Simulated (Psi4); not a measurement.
# A workflow on VO2 (SMILES [O]=[V]=[O])

Aim: a structure relaxation (doublet VO2, UB97-3c/def2-mTZVP), then a single-point energy (singlet [VO2]+, B97-3c/def2-mTZVP), then a geometry optimisation (singlet [VO2]+, B97-3c/def2-mTZVP), then the energy (doublet VO2, UB97-3c/def2-mTZVP) of O2V. 

The calculation is run with Psi4 1.11.

## 1. Starting point

The species is VO2 (3 atoms), meant as a doublet with charge 0. As SMILES, `[O]=[V]=[O]`. Geometry: a GFN2-xTB relaxation, a rough one for these elements and not checked as a minimum. The run starts from this shape.

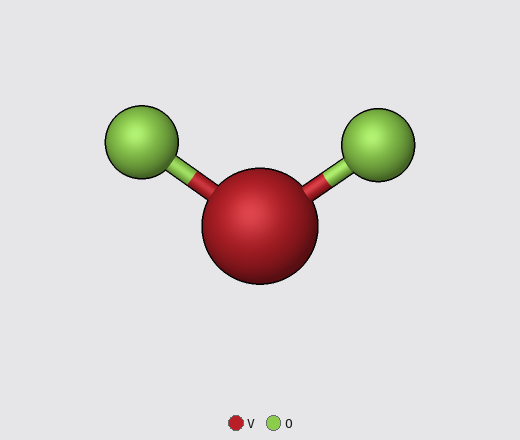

Viewed from a chosen angle; vanadium red, oxygen green.

## 2. A structure relaxation at UB97-3c/def2-mTZVP (density fitting) (run 1)

The input, o2v.py:

```python
import psi4

psi4.set_memory(1600000000)
psi4.set_num_threads(1)
psi4.set_output_file('psi4.out', False)

mol = psi4.geometry("""
0 2
V      0.00833369    -0.01086593    -1.10373234
O      2.35609163    -0.03530008     0.57016817
O     -2.36442533     0.04616601     0.53354527
units bohr
""")

psi4.set_options({
    'reference': 'uks',
})

e_tot = psi4.optimize("b97-3c")
print(f'total energy {e_tot:.8f} hartree = {e_tot * 27.211386:.5f} eV')
print(mol.to_string(dtype='xyz', units='Angstrom'))
```

Command:

```
$ python o2v.py
```

psi4.out:

```text
[...]
  Running in cs symmetry.
[...]
  Nuclear repulsion =  141.180859244016830
[...]
  Multiplicity = 2
[...]
  Nalpha       = 20
  Nbeta        = 19
[...]
    Number of basis functions: 81
[...]
   @DF-UKS iter   1: -1094.16098930501857   -1.64717e-01   1.58645e-02 ADIIS/DIIS
[...]
   @DF-UKS iter  10: -1094.52993000386732   -4.54747e-12   7.53499e-09 DIIS
[...]
   @S^2 Observed:                7.642305362E-01
[...]
  @DF-UKS Final Energy: -1094.52993000386732
   => Energetics <=
    Nuclear Repulsion Energy =            134.3667904651588003
    One-Electron Energy =               -1772.2694949050335254
    Two-Electron Energy =                 605.8573588458154973
    DFT Exchange-Correlation Energy =     -62.4665147132370890
    Empirical Dispersion Energy =          -0.0180696965711603
    VV10 Nonlocal Energy =                  0.0000000000000000
    Total Energy =                      -1094.5299300038673209
[...]
 Multipole Moments:
 ------------------------------------------------------------------------------------
     Multipole            Electronic (a.u.)      Nuclear  (a.u.)        Total (a.u.)
 ------------------------------------------------------------------------------------
 L = 1.  Multiply by 2.5417464519 to convert [e a0] to [Debye]
 Dipole X            :         -0.0292964            0.0125960           -0.0167004
 Dipole Y            :         -3.7802412            1.6251391           -2.1551021
 Dipole Z            :          0.0000000            0.0000000            0.0000000
 Magnitude           :                                                    2.1551668
[...]
  -Total Gradient:
     Atom            X                  Y                   Z
    ------   -----------------  -----------------  -----------------
       1        0.000004527882     0.000380689923     0.000000000000
       2        0.000226479355    -0.000099221279     0.000000000000
       3       -0.000229592986    -0.000096740449     0.000000000000
[...]
    Final optimized geometry and variables:
    Molecular point group: cs
    Full point group: Cs
    Geometry (in Bohr), charge = 0, multiplicity = 2:
    V           -0.005078875655    -0.655277693157     0.000000000000
    O           -2.496591817242     1.062950025083     0.000000000000
    O            2.512768085095     1.024115735720     0.000000000000
[...]
```

On the terminal:

```text
Optimizer: Optimization complete!
total energy -1094.52993000 hartree = -29783.67641 eV
3
0 2 O2V
V                    -0.002687625252    -0.346758021879     0.000000000000
O                    -1.321139494030     0.562488929355     0.000000000000
O                     1.329699606331     0.541938708432     0.000000000000
```

Run time: 35 s. Hardware: 1 thread of Intel Xeon Platinum 8259CL at 2.50GHz (Skylake/Cascade Lake), shared host; peak memory 0.41 GiB.

The path in brief:

```csv
step,energy from the first frame kept (eV),largest force (eV/Å)
0,0.0000,5.2511
1,-0.3075,0.5191
2,-0.3201,0.0917
3,-0.3203,0.0196
```

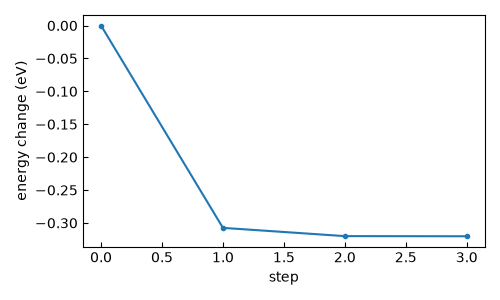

Energy along the run.

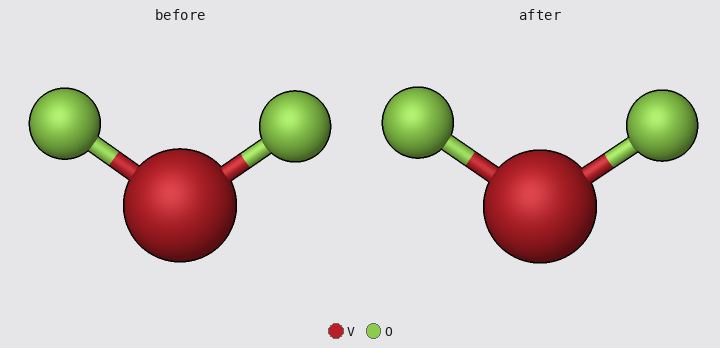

Before and after, at one scale.

After the run. Bond lengths: V1–O2 1.602 Å, V1–O3 1.602 Å. Angles: O2–V1–O3 111.7°.

## 3. The singlet cation: the energy at B97-3c/def2-mTZVP (density fitting) (run 2)

The input, o2v.xyz:

```xyz
3
O2V
V      0.004487    -0.005837    -0.592876
O      1.322894    -0.019857     0.316328
O     -1.327550     0.025884     0.295779
```

The input, job.py:

```python
import psi4

psi4.set_memory(1600000000)
psi4.set_num_threads(1)
psi4.core.set_output_file('output.dat', False)

with open('o2v.xyz') as f:
    atoms = ''.join(f.readlines()[2:])
mol = psi4.geometry('1 1\n' + atoms + 'symmetry c1')

result, w = psi4.energy("b97-3c", return_wfn=True)
print(f'total energy {result:.8f} hartree = {result * 27.211386:.5f} eV')
```

Command:

```
$ python job.py
```

output.dat:

```text
[...]
  Running in c1 symmetry.
[...]
  Nuclear repulsion =  134.366804097316418
[...]
  Multiplicity = 1
[...]
  Nalpha       = 19
  Nbeta        = 19
[...]
    Number of basis functions: 81
[...]
   @DF-RKS iter   1: -1093.96703981745668   -1.29533e-01   1.10685e-02 ADIIS/DIIS
[...]
   @DF-RKS iter  11: -1094.22675655707940   -3.01488e-08   6.78650e-08 DIIS
[...]
    Orbital Energies [Eh]
    ---------------------
    Doubly Occupied:
       1A   -195.947706     2A    -22.234326     3A    -19.055163
       4A    -19.055162     5A    -18.837568     6A    -18.837394
       7A    -18.831759     8A     -2.841553     9A     -1.922269
      10A     -1.921306    11A     -1.916877    12A     -1.109135
      13A     -1.096835    14A     -0.623639    15A     -0.619810
      16A     -0.605777    17A     -0.587489    18A     -0.583575
      19A     -0.529090
[...]
  @DF-RKS Final Energy: -1094.22675655707940
   => Energetics <=
    Nuclear Repulsion Energy =            134.3668040973164182
    One-Electron Energy =               -1759.9201793113841177
    Two-Electron Energy =                 593.4611085746206527
    DFT Exchange-Correlation Energy =     -62.1164202140997617
    Empirical Dispersion Energy =          -0.0180697035326147
    VV10 Nonlocal Energy =                  0.0000000000000000
    Total Energy =                      -1094.2267565570793977
[...]
 Multipole Moments:
 ------------------------------------------------------------------------------------
     Multipole            Electronic (a.u.)      Nuclear  (a.u.)        Total (a.u.)
 ------------------------------------------------------------------------------------
 L = 1.  Multiply by 2.5417464519 to convert [e a0] to [Debye]
 Dipole X            :         -0.0271108            0.0125954           -0.0145154
 Dipole Y            :         -3.4982340            1.6251393           -1.8730947
 Dipole Z            :          0.0000000           -0.0000000            0.0000000
 Magnitude           :                                                    1.8731510
[...]
```

Standard output:

```text
total energy -1094.22675656 hartree = -29775.42664 eV
```

It took 9.6 s on 1 thread of Intel Xeon Platinum 8259CL at 2.50GHz (Skylake/Cascade Lake), shared host; peak memory 0.38 GiB.

## 4. The singlet cation: a geometry optimisation at B97-3c/def2-mTZVP (density fitting) (run 3)

The input, job.inp:

```
memory 1.6 GB

molecule geom {
  1 1
  V      0.004487    -0.005837    -0.592876
  O      1.322894    -0.019857     0.316328
  O     -1.327550     0.025884     0.295779
  symmetry c1
}


E, wfn = opt('b97-3c', return_wfn=True)
print_variables()
```

Command:

```
$ psi4 -i job.inp -o job.out -n 1
```

job.out:

```text
[...]
  Running in c1 symmetry.
[...]
  Nuclear repulsion =  134.366804097316418
[...]
  Multiplicity = 1
[...]
  Nalpha       = 19
  Nbeta        = 19
[...]
    Number of basis functions: 81
[...]
   @DF-RKS iter   1: -1093.96703981745668   -1.29533e-01   1.10685e-02 ADIIS/DIIS
[...]
   @DF-RKS iter   9: -1094.23339188774366   -6.82121e-13   1.69421e-09 DIIS
[...]
    Orbital Energies [Eh]
    ---------------------
    Doubly Occupied:
       1A   -195.934593     2A    -22.221449     3A    -19.051787
       4A    -19.051783     5A    -18.824658     6A    -18.823694
       7A    -18.819513     8A     -2.834762     9A     -1.921183
      10A     -1.919784    11A     -1.906619    12A     -1.107902
      13A     -1.098208    14A     -0.635494    15A     -0.626172
      16A     -0.611411    17A     -0.599484    18A     -0.586435
      19A     -0.527156
[...]
  @DF-RKS Final Energy: -1094.23339188774366
   => Energetics <=
    Nuclear Repulsion Energy =            139.2453810373920362
    One-Electron Energy =               -1769.7507985900194853
    Two-Electron Energy =                 598.4796631714401656
    DFT Exchange-Correlation Energy =     -62.1870507315766616
    Empirical Dispersion Energy =          -0.0205867749798583
    VV10 Nonlocal Energy =                  0.0000000000000000
    Total Energy =                      -1094.2333918877436645
[...]
 Multipole Moments:
 ------------------------------------------------------------------------------------
     Multipole            Electronic (a.u.)      Nuclear  (a.u.)        Total (a.u.)
 ------------------------------------------------------------------------------------
 L = 1.  Multiply by 2.5417464519 to convert [e a0] to [Debye]
 Dipole X            :         -0.0278396            0.0131559           -0.0146837
 Dipole Y            :         -3.5912961            1.6971010           -1.8941951
 Dipole Z            :         -0.0000000           -0.0000000           -0.0000000
 Magnitude           :                                                    1.8942520
[...]
  -Total Gradient:
     Atom            X                  Y                   Z
    ------   -----------------  -----------------  -----------------
       1        0.000003899742     0.000506779441     0.000000000001
       2        0.000175456042     0.000337664523    -0.000000000000
       3       -0.000170171204     0.000340360306     0.000000000000
[...]
```

The script printed:

```text
Optimizer: Optimization complete!
```

Wall time 29 s (1 thread of Intel Xeon Platinum 8259CL at 2.50GHz (Skylake/Cascade Lake), shared host); peak memory 0.42 GiB.

Step by step:

```csv
step,energy from the first frame kept (eV),largest force (eV/Å)
0,0.0000,2.4910
1,-0.1750,0.5285
2,-0.1794,0.3264
3,-0.1806,0.0261
```

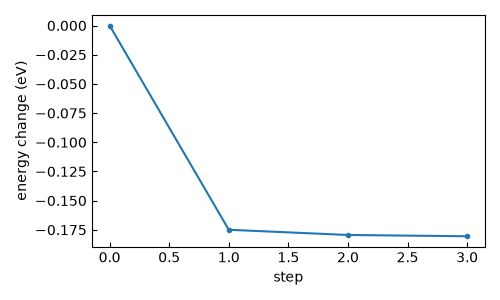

Energy along the run.

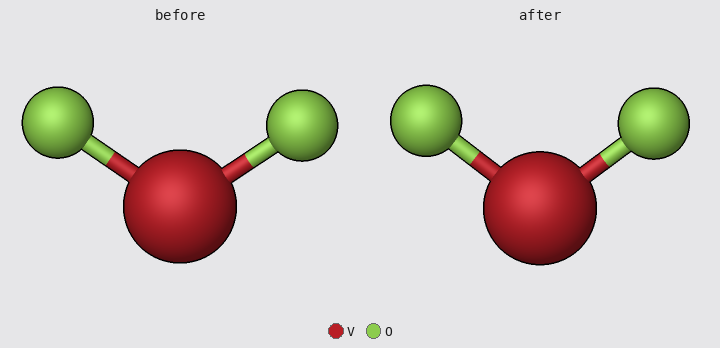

Before and after, at one scale.

After the run. Bond lengths: V1–O2 1.551 Å, V1–O3 1.551 Å. Angles: O2–V1–O3 105.5°.

## 5. The energy at UB97-3c/def2-mTZVP (density fitting) (run 4)

The input, o2v.xyz:

```xyz
3
O2V
V      0.004604    -0.005988    -0.608230
O      1.232217    -0.018055     0.340077
O     -1.237245     0.024563     0.320932
```

The input, run.py:

```python
import psi4

psi4.set_memory(1600000000)
psi4.set_num_threads(1)
psi4.core.set_output_file('output.dat', False)

with open('o2v.xyz') as f:
    atoms = ''.join(f.readlines()[2:])
molecule = psi4.geometry('0 2\n' + atoms + '')

psi4.set_options({
    'reference': 'uks',
})

e, wfn = psi4.energy("B97-3C", molecule=molecule, return_wfn=True)
print(f'total energy {e:.8f} hartree = {e * 27.211386:.5f} eV')
for k, v in sorted(psi4.core.scalar_variables().items()):
    print(f'{k:45s} {v:18.10f}')
```

Command:

```
$ python run.py
```

output.dat:

```text
[...]
  Running in cs symmetry.
[...]
  Nuclear repulsion =  139.245377265535268
[...]
  Multiplicity = 2
[...]
  Nalpha       = 20
  Nbeta        = 19
[...]
    Number of basis functions: 81
[...]
   @DF-UKS iter   1: -1094.17115129967056   -2.29599e-01   1.56513e-02 DIIS/ADIIS
[...]
   @DF-UKS iter  14: -1094.52391720987157   -2.68437e-09   3.06042e-07 DIIS
[...]
   @S^2 Observed:                7.581305612E-01
[...]
    Orbital Energies [Eh]
    ---------------------
    Alpha Occupied:
       1Ap  -195.598947     2Ap   -21.892150     3Ap   -18.738315
       4Ap   -18.738311     5Ap   -18.493070     1App  -18.492351
       6Ap   -18.490607     7Ap    -2.520627     8Ap    -1.612427
       9Ap    -1.611161     2App   -1.586208    10Ap    -0.808170
      11Ap    -0.798350    12Ap    -0.342796    13Ap    -0.332188
       3App   -0.312898     4App   -0.302341    14Ap    -0.292087
      15Ap    -0.238273    16Ap    -0.159816
    Alpha Virtual:
       5App   -0.131868    17Ap    -0.111138     6App   -0.079486
      18Ap    -0.016482    19Ap    -0.016040     7App    0.062976
[...]
  @DF-UKS Final Energy: -1094.52391720987157
   => Energetics <=
    Nuclear Repulsion Energy =            139.2453772655352680
    One-Electron Energy =               -1781.9229366802026107
    Two-Electron Energy =                 610.6851851750398055
    DFT Exchange-Correlation Energy =     -62.5109561976715824
    Empirical Dispersion Energy =          -0.0205867725726270
    VV10 Nonlocal Energy =                  0.0000000000000000
    Total Energy =                      -1094.5239172098715699
[...]
 Multipole Moments:
 ------------------------------------------------------------------------------------
     Multipole            Electronic (a.u.)      Nuclear  (a.u.)        Total (a.u.)
 ------------------------------------------------------------------------------------
 L = 1.  Multiply by 2.5417464519 to convert [e a0] to [Debye]
 Dipole X            :         -0.0289463            0.0131554           -0.0157909
 Dipole Y            :         -3.7342783            1.6971011           -2.0371771
 Dipole Z            :          0.0000000            0.0000000            0.0000000
 Magnitude           :                                                    2.0372383
[...]
```

Standard output:

```text
total energy -1094.52391721 hartree = -29783.51280 eV
B973C DISPERSION CORRECTION ENERGY                 -0.0038227965
CURRENT ENERGY                                  -1094.5239172099
CURRENT REFERENCE ENERGY                        -1094.5239172099
DD SOLVATION ENERGY                                 0.0000000000
DFT FUNCTIONAL TOTAL ENERGY                     -1094.5033304373
DFT TOTAL ENERGY                                -1094.5239172099
DFT VV10 ENERGY                                     0.0000000000
DFT XC ENERGY                                     -62.5109561977
DISPERSION CORRECTION ENERGY                       -0.0205867726
GRID ELECTRONS ALPHA                               20.0000226477
GRID ELECTRONS BETA                                19.0000238333
GRID ELECTRONS TOTAL                               39.0000464811
NUCLEAR REPULSION ENERGY                          139.2453772655
ONE-ELECTRON ENERGY                             -1781.9229366802
PCM POLARIZATION ENERGY                             0.0000000000
PE ENERGY                                           0.0000000000
SCF ITERATION ENERGY                            -1094.5239172099
SCF ITERATIONS                                     14.0000000000
SCF TOTAL ENERGY                                -1094.5239172099
TWO-ELECTRON ENERGY                               610.6851851750
XC GRID RADIAL POINTS                              75.0000000000
XC GRID SPHERICAL POINTS                          302.0000000000
XC GRID TOTAL POINTS                            65936.0000000000
```

Run time: 12 s. Hardware: 1 thread of Intel Xeon Platinum 8259CL at 2.50GHz (Skylake/Cascade Lake), shared host; peak memory 0.38 GiB.

## 6. Outcome

| quantity | value |
| --- | --- |
| run 1, UB97-3c/def2-mTZVP: total energy at the end | -1094.52993 Eh |
| run 1, UB97-3c/def2-mTZVP: dipole moment | 5.48 D |
| run 1, UB97-3c/def2-mTZVP: HOMO energy (highest over α and β) | -4.56 eV |
| run 1, UB97-3c/def2-mTZVP: LUMO energy (lowest over α and β) | -3.91 eV |
| run 1, UB97-3c/def2-mTZVP: ⟨S²⟩ | 0.764 |
| singlet cation, run 2: total energy | -1094.22676 Eh |
| singlet cation, run 2: HOMO energy | -14.40 eV |
| singlet cation, run 2: LUMO energy | -12.18 eV |
| singlet cation, run 2: HOMO–LUMO gap | 2.21 eV |
| singlet cation, run 3: total energy at the end | -1094.23339 Eh |
| singlet cation, run 3: HOMO energy | -14.34 eV |
| singlet cation, run 3: LUMO energy | -11.79 eV |
| singlet cation, run 3: HOMO–LUMO gap | 2.56 eV |
| run 4, UB97-3c/def2-mTZVP: total energy | -1094.52392 Eh |
| run 4, UB97-3c/def2-mTZVP: dipole moment | 5.18 D |
| run 4, UB97-3c/def2-mTZVP: HOMO energy (highest over α and β) | -4.35 eV |
| run 4, UB97-3c/def2-mTZVP: LUMO energy (lowest over α and β) | -3.83 eV |
| run 4, UB97-3c/def2-mTZVP: ⟨S²⟩ | 0.758 |
| adiabatic ionisation energy (to the singlet cation, no zero-point term) | 8.069 eV |

In words: The adiabatic ionisation energy (to the singlet cation, no zero-point term) is 8.07 eV (186 kcal/mol). The optimisation (run 1, UB97-3c/def2-mTZVP) took 4 steps and changed the energy by -0.320 eV. The optimisation (singlet cation, run 3) took 4 steps and changed the energy by -0.181 eV.
